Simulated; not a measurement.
C2F3N: single-point calculation

The run: single-point calculation of C2F3N. Method and program: B3LYP/6-31G*, RKS.

The geometry comes from this level: PBE0-D4/def2-TZVP.

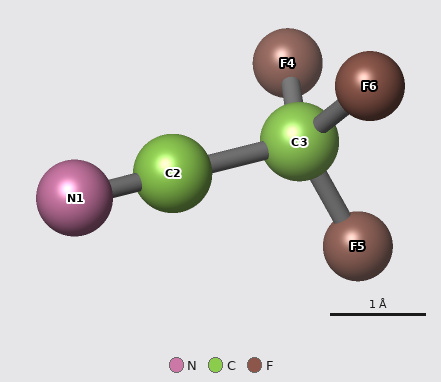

*The structure (ball-and-stick view, seen at a tilt; atoms are numbered from 1 in the order of the input).*

Bond lengths as drawn: C–C 1.48 Å, C–F 1.33 Å and C–N 1.15 Å.

The input:
```yaml
crystal:
  periodic: [false, false, false]
  atoms:
    - {symbol: "N", position_ang: [1.022100, -1.705100, 0.893500]}
    - {symbol: C, position_ang: [0.486200, -0.810600, 0.417800]}
    - {symbol: C, position_ang: [-0.206400, 0.345600, -0.197200]}
    - {symbol: F, position_ang: [-1.316000, -0.055800, -0.802300]}
    - {symbol: F, position_ang: [0.581500, 0.927000, -1.091500]}
    - {symbol: F, position_ang: [-0.525200, 1.234800, 0.733600]}
basis:
  gaussian: {orbitals: 6-31G_st_-spherical.json}
magnetization: {spin_polarized: false}
hamiltonian: {xc: {name: B3LYP}}
accuracy: high
output: {orbitals: {seedname: orbitals}}
```

Run as:
```bash
dft run in.yaml --threads 1 --pin off --max-ram 3480MiB --events-out events.jsonl --progress --plain --runs-dir runs
```

Log:
```
Functional definition: B3LYP
  name "B3LYP"
  parameter a0 = 0.2
  parameter ax = 0.72
  parameter ac = 0.81
  exchange = (1 - a0 - ax)*slater_x + ax*b88_x + a0*exact_x
  correlation = (1 - ac)*vwn_rpa_c + ac*lyp_c
1866 factors; integrals over basis functions are off by at most 3.0e-9 eV
mean field evaluation 1: about -11706.9522 eV, gradient 5.6e1 eV
mean field evaluation 2: about -11689.1578 eV, gradient 1.1e2 eV
mean field evaluation 4: about -11712.6010 eV, gradient 6.0e0 eV
mean field evaluation 8: about -11712.8699 eV, gradient 8.6e-1 eV
mean field evaluation 16: about -11712.8714 eV, gradient 5.6e-5 eV
mean field -11712.87142533 eV, -430.4400856113 hartree, gradient 3.8e-8 eV, S^2 0.000000; 0 other end points of the search recorded, 0 dependent functions left out
reference -11712.87144848 eV, -430.4400864621 hartree; 23, 23 occupied and 61, 61 virtual orbitals, 1866 factors
Total energy: -11712.87144848 eV, -430.4400864621 hartree
```

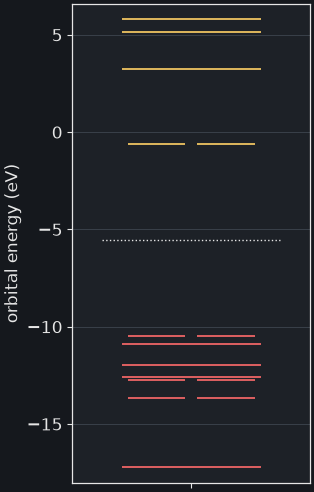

*Orbital energies near the frontier; the dotted line parts filled from empty levels, and levels within 0.02 eV of each other stand side by side.*

Highest filled −10.48 eV, lowest empty −0.59 eV, 9.89 eV apart.

Key numbers:

| quantity | value |
| --- | --- |
| outcome | converged |
| total energy | −430.440086 hartree |
| basis functions | 84 |
| SCF solution under orbital rotations | stable |
| HOMO | −10.48 eV |
| LUMO | −0.59 eV |
| hardware | 1 thread of Arm Neoverse N1, 24 GiB of memory available, shared host |
| wall time | 11 s |
| peak memory | 0.27 GiB |
